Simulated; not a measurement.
# Dielectric response of BN (110) films, part 4 of 4

Aim: the electronic and static ε of zincblende BN (110) from films of several thicknesses in a field.

Plane-wave DFT, r2SCAN, built-in PAW.

So far. Step 14 (Response with the atoms held, 16 atoms, units 8): The induced dipole is that of a conductor 8.72 Å thick. Step 15 (Relaxation, 24 atoms, units 12): The gap is 3.11 eV, with the valence edge 6.91 eV and the conduction edge 3.80 eV under the upper vacuum level.

## (17) The relaxed film, single point, 24 atoms, units 12

The next thickness, treated alike, so that differences show the interior and the faces cancel.

input.yaml

```yaml
crystal:
  lattice:
    - [2.55619101, 0.0, 0.0]
    - [0.0, 3.615, 0.0]
    - [0.0, 0.0, 32.0590505769]
  atoms:
    - { symbol: B, position: [0.5, 0.5483529303, 0.2878116985] }
    - { symbol: "N", position: [0.0, 0.7314396716, 0.2812363215] }
    - { symbol: B, position: [0.0, -0.0001996591, 0.319104167] }
    - { symbol: "N", position: [0.5, 0.2424523477, 0.3198873211] }
    - { symbol: B, position: [0.5, 0.4989853117, 0.361134027] }
    - { symbol: "N", position: [0.0, 0.7479094269, 0.3607804997] }
    - { symbol: B, position: [0.0, -0.0034807172, 0.4003981497] }
    - { symbol: "N", position: [0.5, 0.2465972662, 0.4004364171] }
    - { symbol: B, position: [0.5, 0.4971387545, 0.4403263217] }
    - { symbol: "N", position: [0.0, 0.7469927847, 0.4403316633] }
    - { symbol: B, position: [0.0, -0.0030874742, 0.4800993076] }
    - { symbol: "N", position: [0.5, 0.2468993667, 0.4800827163] }
    - { symbol: B, position: [0.5, 0.4969125256, 0.5199006922] }
    - { symbol: "N", position: [0.0, 0.7468993664, 0.5199172837] }
    - { symbol: B, position: [0.0, -0.0028612462, 0.5596736782] }
    - { symbol: "N", position: [0.5, 0.246992784, 0.5596683367] }
    - { symbol: B, position: [0.5, 0.4965192816, 0.5996018503] }
    - { symbol: "N", position: [0.0, 0.7465972653, 0.599563583] }
    - { symbol: B, position: [0.0, -0.0010146905, 0.638865973] }
    - { symbol: "N", position: [0.5, 0.2479094245, 0.6392195004] }
    - { symbol: B, position: [0.5, 0.4998003381, 0.680895833] }
    - { symbol: "N", position: [0.0, 0.7424523453, 0.680112679] }
    - { symbol: B, position: [0.0, 0.0483529275, 0.7121883015] }
    - { symbol: "N", position: [0.5, 0.2314396687, 0.7187636786] }
kpoints:
  mp_grid: { grid: [10, 8, 1] }
hamiltonian:
  xc: r2scan
scf:
  occupations: { method: fixed }
  convergence: { dr2_threshold: 1.0e-09 }
efield:
  axis: 3
  dipole_correction: true
  ramp_position: 0.97
  ramp_width: 0.06
output:
  eigenvalues: true
  dos: { projected: true, e_range: [-7, 7] }
  write_potential: true
  write_density: true
  volumetric_format: npy
checkpoint:
  write: end12.run
  compress: false
  write_wavefunctions: false
```

Command:

```sh
dft run input.yaml --threads 4 --pin off --max-ram 12288MiB --backend cpu --events-out ev --progress --plain --runs-dir out
```

Numbers of over 12 decimals in the logs are rounded to 6 here.

What it wrote:

```text
[...]
Crystal: 24 atoms, lattice volume = 296.246 Å³
Basis set: ecut = 500 eV, 7533 PW (Γ), exchange–correlation on 80×108×960 points (64 copies of the dense FFT grid, shifted against one another)
Bands: 72, of which v1, the nominal top of the filled ones, is band 48 counted from 1 (47 counted from 0)
Symmetry: 2 space group operations
[...]
k-point 0: bands = [... 44 lower, 1.2148, 1.3808, 1.6993, 1.7540, 6.7017, 7.2558, 7.7703, 7.9963, ... 20 higher]
  k-point 1: bands = [... 44 lower, 0.9498, 1.0675, 1.6238, 1.7183, 6.8565, 7.3010, 7.7550, 8.0945, ... 20 higher]
  k-point 2: bands = [... 44 lower, 0.3542, 0.4966, 1.5459, 1.5503, 7.1526, 7.3089, 7.8828, 8.5030, ... 20 higher]
  k-point 29: bands = [... 44 lower, -0.7061, -0.7061, 1.6086, 1.6086, 6.5188, 6.5188, 11.3485, 11.3485, ... 20 higher]
[key lines of the parts left out:]
SCF converged after 12 iterations
Free energy (F): -6524.643990 eV
Fermi energy:    1.753963 eV
Dipole field:    D = -0.000000 V/Å  (p = -0.000000 e·Å, saw-weighted, corrected)
Work function:   Φ+ = 6.9067 eV   Φ− = 6.9067 eV
```

It took 77 s on 4 threads of Arm Neoverse V1, shared host; peak memory 1.7 GiB; 5 min of CPU time.

Running mean over 1.278 Å of the planar mean; the ramp of the sawtooth is left out. Electron's electrostatic potential energy less the highest filled level against z:

| z (Å) | electron's electrostatic potential energy less the highest filled level (eV) |
| --- | --- |
| 5.0 | 6.91 |
| 7.5 | 6.52 |
| 10.0 | -10.6 |
| 12.5 | -9.31 |
| 15.0 | -9.24 |
| 17.5 | -9.24 |
| 20.0 | -9.31 |
| 22.5 | -10.4 |
| 25.0 | 6.82 |
| 27.5 | 6.91 |

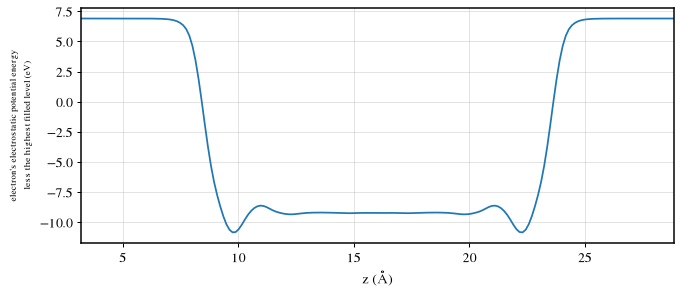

Electron's electrostatic potential energy less the highest filled level against z.

The gap is 3.11 eV, with the valence edge 6.91 eV and the conduction edge 3.80 eV under the upper vacuum level.

## (18) Atoms held, 24 atoms, units 12, field 0.05 V/Å

input.yaml: that of step 17 with these lines changed.

```diff
@@ -36,3 +36,3 @@
   occupations: { method: fixed }
-  convergence: { dr2_threshold: 1.0e-09 }
+  convergence: { dr2_threshold: 1.0e-10 }
 efield:
@@ -42,5 +42,4 @@
   ramp_width: 0.06
+  amplitude: 0.05
 output:
-  eigenvalues: true
-  dos: { projected: true, e_range: [-7, 7] }
   write_potential: true
@@ -48,5 +47 @@
   volumetric_format: npy
-checkpoint:
-  write: end12.run
-  compress: false
-  write_wavefunctions: false
```

What it wrote:

```text
[...]
Crystal: 24 atoms, lattice volume = 296.246 Å³
Basis set: ecut = 500 eV, 7533 PW (Γ), exchange–correlation on 80×108×960 points (64 copies of the dense FFT grid, shifted against one another)
Bands: 72, of which v1, the nominal top of the filled ones, is band 48 counted from 1 (47 counted from 0)
Symmetry: 2 space group operations
k-points: 30 of 80 (time reversal used)
[...]
k-point 0: bands = [... 44 lower, 1.2134, 1.3855, 1.6615, 1.7927, 6.6985, 7.2548, 7.7442, 8.0020, ... 20 higher]
  k-point 1: bands = [... 44 lower, 0.9476, 1.0737, 1.5932, 1.7495, 6.8518, 7.2999, 7.7444, 8.0929, ... 20 higher]
  k-point 2: bands = [... 44 lower, 0.3544, 0.4983, 1.4814, 1.6151, 7.1287, 7.3295, 7.8807, 8.4975, ... 20 higher]
  k-point 29: bands = [... 44 lower, -0.7259, -0.6810, 1.5351, 1.6820, 6.4426, 6.5949, 11.2976, 11.3986, ... 20 higher]
[key lines of the parts left out:]
SCF converged after 12 iterations
Free energy (F): -6524.644799 eV
Fermi energy:    1.792651 eV
Dipole field:    D = 0.019758 V/Å  (p = 0.032346 e·Å, saw-weighted, corrected)
```

The job ended after 70 s (4 threads; peak memory 1.8 GiB).

The dipole is 0.0323 e·Å, and the gap on the mesh 3.001 eV.

## (19) Atoms held, 24 atoms, units 12, field -0.05 V/Å

input.yaml: that of step 18 with these lines changed.

```diff
@@ -42,3 +42,3 @@
   ramp_width: 0.06
-  amplitude: 0.05
+  amplitude: -0.05
 output:
```

What it wrote:

```text
[...]
Crystal: 24 atoms, lattice volume = 296.246 Å³
Basis set: ecut = 500 eV, 7533 PW (Γ), exchange–correlation on 80×108×960 points (64 copies of the dense FFT grid, shifted against one another)
Bands: 72, of which v1, the nominal top of the filled ones, is band 48 counted from 1 (47 counted from 0)
Symmetry: 2 space group operations
k-points: 30 of 80 (time reversal used)
[...]
k-point 0: bands = [... 44 lower, 1.2134, 1.3855, 1.6615, 1.7927, 6.6985, 7.2548, 7.7442, 8.0020, ... 20 higher]
  k-point 1: bands = [... 44 lower, 0.9476, 1.0737, 1.5932, 1.7495, 6.8518, 7.2999, 7.7444, 8.0929, ... 20 higher]
  k-point 2: bands = [... 44 lower, 0.3544, 0.4983, 1.4814, 1.6151, 7.1287, 7.3295, 7.8807, 8.4975, ... 20 higher]
  k-point 29: bands = [... 44 lower, -0.7259, -0.6810, 1.5351, 1.6820, 6.4426, 6.5949, 11.2976, 11.3986, ... 20 higher]
[key lines of the parts left out:]
SCF converged after 12 iterations
Free energy (F): -6524.644799 eV
Fermi energy:    1.792651 eV
Dipole field:    D = -0.019758 V/Å  (p = -0.032346 e·Å, saw-weighted, corrected)
```

The job ended after 71 s (4 threads; peak memory 1.8 GiB; 4.6 min of CPU time).

The dipole is -0.0323 e·Å, and the gap on the mesh 3.001 eV.

## (20) Response with the atoms held, 24 atoms, units 12

This step: plane-wave DFT, r2SCAN, built-in PAW; response to a field along the normal, atoms held.

Local field over the applied field, running mean. From the potentials at -0.05 and 0.05 V/Å; running mean over 1.278 Å, taken twice. Table of local field over applied field by z:

```csv
z (Å),local field over applied field
5.0,0.999
7.5,0.809
10.0,0.184
12.5,0.216
15.0,0.223
17.5,0.223
20.0,0.213
22.5,0.185
25.0,0.912
27.5,1.000
```

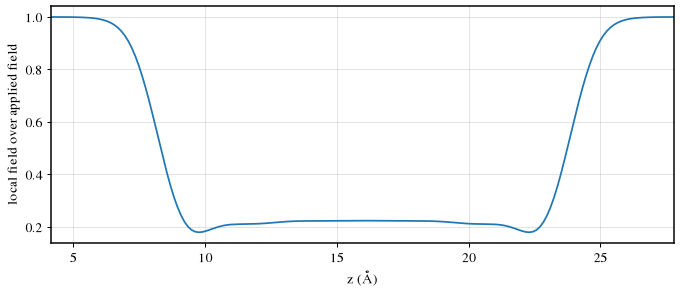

Local field over applied field against z.

The induced dipole is that of a conductor 12.67 Å thick.

## (21) Relaxing in the field, 24 atoms, units 12, field 0.05 V/Å

This step: plane-wave DFT, r2SCAN, built-in PAW.

The same pair of relaxations in the field for this thickness.

input.yaml: that of step 19 with these lines changed.

```diff
@@ -42,3 +42,6 @@
   ramp_width: 0.06
-  amplitude: -0.05
+  amplitude: 0.05
+relax:
+  f_tol: 0.0006
+  max_steps: 70
 output:
```

What it wrote:

```text
[...]
Crystal: 24 atoms, lattice volume = 296.246 Å³
Basis set: ecut = 500 eV, 7533 PW (Γ), exchange–correlation on 80×108×960 points (64 copies of the dense FFT grid, shifted against one another)
Bands: 72, of which v1, the nominal top of the filled ones, is band 48 counted from 1 (47 counted from 0)
Symmetry: 2 space group operations
k-points: 30 of 80 (time reversal used)
[...]
- { symbol: N, position: [0.5, 0.247075, 0.559659] }
    - { symbol: B, position: [0.5, 0.496653, 0.599610] }
    - { symbol: N, position: [0.0, 0.746734, 0.599556] }
    - { symbol: B, position: [0.0, -0.0008376, 0.638877] }
    - { symbol: N, position: [0.5, 0.248095, 0.639209] }
    - { symbol: B, position: [0.5, 0.500061, 0.680908] }
    - { symbol: N, position: [0.0, 0.742723, 0.680108] }
    - { symbol: B, position: [0.0, 0.048658, 0.712201] }
    - { symbol: N, position: [0.5, 0.231746, 0.718747] }
[key lines of the parts left out:]
SCF converged after 2 iterations
Free energy (F): -6524.644890 eV
Fermi energy:    1.772587 eV
Dipole field:    D = 0.021986 V/Å  (p = 0.035995 e·Å, saw-weighted, corrected)
```

The job ended after 2.7 min (4 threads; peak memory 1.8 GiB).

No atom moved by 0.005 Å in the relaxation.

The relaxation took 4 steps and lowered the energy by 9.1e-5 eV; the largest force on the free atoms ends at 4.7e-4 eV/Å.

The dipole is 0.0360 e·Å, and the gap on the mesh 3.051 eV.

## (22) Field on, atoms free, 24 atoms, units 12, field -0.05 V/Å

The opposite sign, again from the field-free geometry; the difference of the two cancels what relaxes without a field.

input.yaml: that of step 21 with these lines changed.

```diff
@@ -42,3 +42,3 @@
   ramp_width: 0.06
-  amplitude: 0.05
+  amplitude: -0.05
 relax:
```

What it wrote:

```text
[...]
Crystal: 24 atoms, lattice volume = 296.246 Å³
Basis set: ecut = 500 eV, 7533 PW (Γ), exchange–correlation on 80×108×960 points (64 copies of the dense FFT grid, shifted against one another)
Bands: 72, of which v1, the nominal top of the filled ones, is band 48 counted from 1 (47 counted from 0)
Symmetry: 2 space group operations
k-points: 30 of 80 (time reversal used)
[...]
- { symbol: N, position: [0.5, 0.246913, 0.559678] }
    - { symbol: B, position: [0.5, 0.496390, 0.599594] }
    - { symbol: N, position: [0.0, 0.746465, 0.599572] }
    - { symbol: B, position: [0.0, -0.00119283, 0.638856] }
    - { symbol: N, position: [0.5, 0.247724, 0.639230] }
    - { symbol: B, position: [0.5, 0.499539, 0.680885] }
    - { symbol: N, position: [0.0, 0.742182, 0.680119] }
    - { symbol: B, position: [0.0, 0.048040, 0.712177] }
    - { symbol: N, position: [0.5, 0.231127, 0.718781] }
[key lines of the parts left out:]
SCF converged after 2 iterations
Free energy (F): -6524.644890 eV
Fermi energy:    1.772587 eV
Dipole field:    D = -0.021986 V/Å  (p = -0.035995 e·Å, saw-weighted, corrected)
```

Elapsed: 2.7 min, on 4 threads; peak memory 1.8 GiB; 11 min of CPU time.

Hardly anything moved in the relaxation; the energy changed by under 0.2 meV an atom.

The relaxation took 4 steps and lowered the energy by 9.1e-5 eV; the largest force on the free atoms ends at 4.7e-4 eV/Å.

The dipole is -0.0360 e·Å, and the gap on the mesh 3.051 eV.

## (23) Response with the atoms relaxed, 24 atoms, units 12

This step: plane-wave DFT, r2SCAN, built-in PAW; response to a field along the normal, atoms relaxed.

Numbers from this step:

```
equivalent conductor thickness p/(ε₀AE) : 14.10 Å
inner field over outer field            : 0.1398
local ε in the middle                   : 7.153
```

Local field over the applied field, running mean. From the potentials at -0.05 and 0.05 V/Å; running mean over 1.278 Å, taken twice. Local field over applied field against z:

```csv
z (Å),local field over applied field
5,0.999
6,0.992
7,0.915
8,0.593
9,0.228
10,0.0181
11,0.126
12,0.131
13,0.138
14,0.139
15,0.138
16,0.140
17,0.138
18,0.139
19,0.139
20,0.130
21,0.129
22,0.0188
23,0.206
24,0.570
25,0.904
26,0.990
27,0.999
```

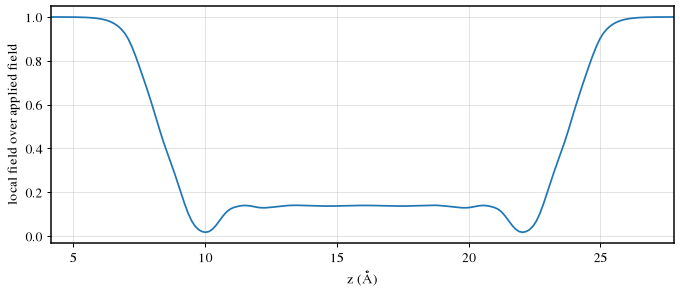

Local field over applied field against z.

The induced dipole is that of a conductor 14.10 Å thick.

## (24) Electronic ε from the series

This step: plane-wave DFT, r2SCAN, built-in PAW; permittivity from the thickness series, atoms held.

Each added layer adds t(1 − 1/ε) to the dipole term, so the slope against thickness gives ε without a choice of where the film ends.

This step gave:

```
slope                : 0.7769
intercept of the fit : 1.775 Å
ε of the interior    : 4.482
```

The equivalent conductor thickness by distance between the outer atoms:

| distance between the outer atoms (Å) | equivalent conductor thickness (Å) |
| --- | --- |
| 5.10 | 5.73 |
| 8.92 | 8.72 |
| 14.03 | 12.7 |

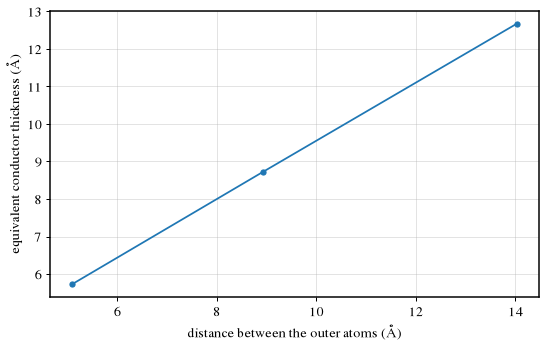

Equivalent conductor thickness against distance between the outer atoms.

By hand, from the thinnest and the thickest film: slope = (12.668 − 5.734) / (14.027 − 5.103) = 0.777, so ε = 1/(1 − 0.777) = 4.48.

## (25) Static ε from the series

This step: plane-wave DFT, r2SCAN, built-in PAW; permittivity from the thickness series, atoms relaxed.

The same fit for the relaxed films. The nearer its slope lies to 1, the more ε hangs on small errors.

This step gave:

```yaml
slope: 0.8610
intercept_of_the_fit: 2.021 Å
eps_of_the_interior: 7.192
```

Table of equivalent conductor thickness by distance between the outer atoms:

```
distance between the outer atoms (Å)  equivalent conductor thickness (Å)
                                5.10                                6.41
                               14.03                                14.1
```

By hand, from the thinnest and the thickest film: slope = (14.097 − 6.414) / (14.027 − 5.103) = 0.861, so ε = 1/(1 − 0.861) = 7.19. One nm of such a film has the capacitance of 3.9/7.19 = 0.54 nm of SiO₂ (its equivalent oxide thickness).

## (26) A changed input

This step: plane-wave DFT, r2SCAN, built-in PAW.

System of this step: BN (110), 5 units. The cell holds 10 atoms: 5 B and 5 N. Its edges and angles: a = 2.556 Å, b = 3.615 Å, c = 23.112 Å, α = 90.0°, β = 90.0°, γ = 90.0°. It derives from BN (zincblende BN). Vacuum lies along c. The cell carries charge +1.

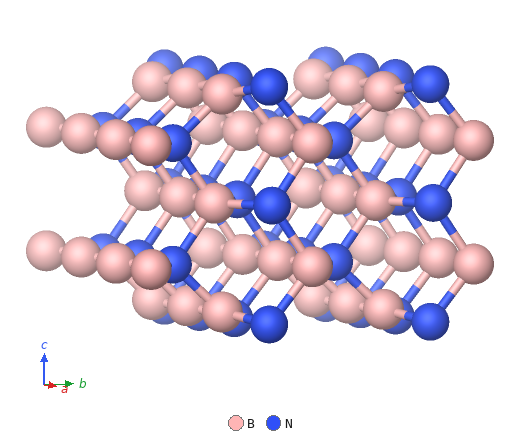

The cell of this step (boron pink, nitrogen blue). 3×2×1 cells are drawn. Some periodic images of atoms are drawn too.

A run with a changed input: it repeats the earlier run at 0.05 V/Å, 5 units with total_charge to 1.

input.yaml

```yaml
crystal:
  lattice:
    - [2.55619101, 0.0, 0.0]
    - [0.0, 3.615, 0.0]
    - [0.0, 0.0, 23.112382028]
  atoms:
    - { symbol: B, position: [0.5, 0.5444245761, 0.3987532627] }
    - { symbol: "N", position: [0.0, 0.7272618739, 0.3896027301] }
    - { symbol: B, position: [0.0, -0.0052410973, 0.4425490885] }
    - { symbol: "N", position: [0.5, 0.2381689952, 0.4435317243] }
    - { symbol: B, position: [0.5, 0.495885528, 0.4999999999] }
    - { symbol: "N", position: [0.0, 0.7448857824, 0.5000000001] }
    - { symbol: B, position: [0.0, -0.0052410986, 0.5574509114] }
    - { symbol: "N", position: [0.5, 0.238168994, 0.5564682758] }
    - { symbol: B, position: [0.5, 0.5444245744, 0.6012467373] }
    - { symbol: "N", position: [0.0, 0.727261872, 0.61039727] }
kpoints:
  mp_grid: { grid: [10, 8, 1] }
hamiltonian:
  xc: r2scan
scf:
  occupations: { method: fixed }
  convergence: { dr2_threshold: 1.0e-10 }
efield:
  axis: 3
  dipole_correction: true
  ramp_position: 0.97
  ramp_width: 0.06
  amplitude: 0.05
output:
  write_potential: true
  write_density: true
  volumetric_format: npy
total_charge: 1
```

What it wrote:

```text
Error: efield: with total_charge ≠ 0 without external_charges — the saw-weighted dipole of a charged cell depends on the ramp position (the isolated-slab reference a dipole correction restores does not exist for a charged slab), so the field energy is ill-defined under the jellium convention; neutralise the cell or drop the efield: block, which crystal.periodic lets a charged slab do
```

Wall time 0.02 s (4 threads); peak memory 0.031 GiB.

The program refused the input before any cycle.

The program's message: “Error: efield: with total_charge ≠ 0 without external_charges — the saw-weighted dipole of a charged cell depends on the ramp position (the isolated-slab reference a dipole correction restores does no …”

## (27) Varying the input

An input spoilt on purpose, to show how the run answers: it repeats the earlier run at 0.05 V/Å, 5 units with efield.axis from 3 to 0, and scf.max_iter set to 75.

input.yaml: that of step 26 with these lines changed.

```diff
@@ -23,4 +23,5 @@
   convergence: { dr2_threshold: 1.0e-10 }
+  max_iter: 75
 efield:
-  axis: 3
+  axis: 0
   dipole_correction: true
@@ -33,2 +34 @@
   volumetric_format: npy
-total_charge: 1
```

What it wrote:

```text
Error: invalid value for `efield.axis`: must be in [1, 3]; got 0
```

It took 0.02 s on 4 threads; peak memory 0.03 GiB.

The input was rejected at the start.

The program's message: “Error: invalid value for `efield.axis`: must be in [1, 3]; got 0”

The fault put into the input: an axis of 0, outside the range 1 to 3.

## (28) What came out

```json
{
  "electronic ε from the thickness series": "4.48",
  "static ε from the thickness series": "7.19",
  "local electronic ε, middle of 12 units": "4.47"
}
```

In words: The films give an electronic ε of 4.48 and a static ε of 7.19. The slope of the series and the field inside the thickest film give 4.48 and 4.47, in agreement. Ions raise ε from 4.48 to 7.19. The static value rests on two thicknesses alone. The in-plane lattice constants are held at typed bulk values. Semilocal functionals tend to overestimate the electronic ε a little.

[Logs are printed without paths, hosts, clocks, repeated set-up lines and the standing remarks that a program may print on its own settings, such as how far it seeks lower states.]

[Hosts, paths, dates, database ids (printed as entryN), source tags and the programs' standing remarks are cut or masked in the printed files.]

[Maps of the electrostatic potential energy from the program leave out the sawtooth potential of an applied field or a dipole correction, so their vacuum need not be flat; planar profiles and work functions include it.]
